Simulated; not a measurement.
# Electron transmission: Bi chain with one P atom in line

The transmission of a Bi chain with one P atom in line, at zero bias (LDA). The grey steps count the channels that the perfect lead has open at each energy, the most that could pass. The atoms stand where they were built, without relaxation. Spin–orbit coupling is left out, which changes the bands of Bi strongly. Both spins are treated alike.

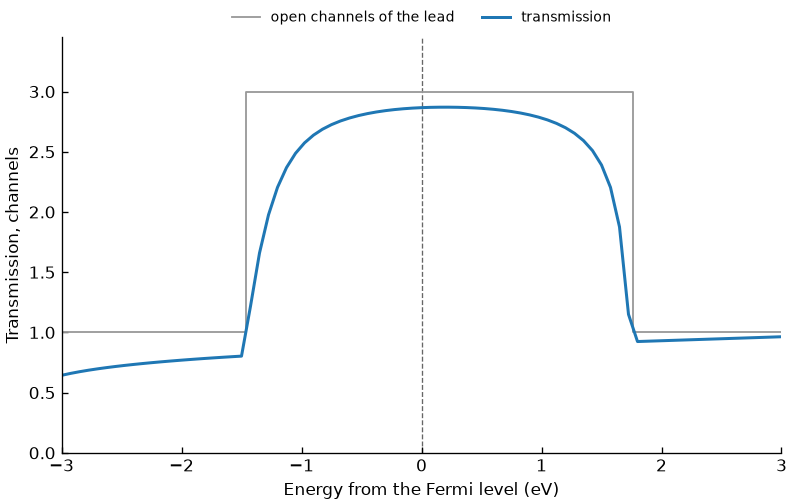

At the Fermi level the lead offers three channels for each spin, of which 2.87 get through. That makes a conductance of 2.87 G₀ (G₀ = 2e²/h). From −0.2 to 0.6 eV over 95 % of what the lead offers passes. The leads are straight, evenly spaced chains, which a free chain of such atoms needn't be.

Unless a measurement is named, the values are calculated.

The run (SCF and transmission, LDA, Bi8P, 9 atoms, k-mesh 1×1×3, cutoff 420 eV) took 23 min on 2 threads of AMD EPYC 7R13 (Zen 3), shared host.
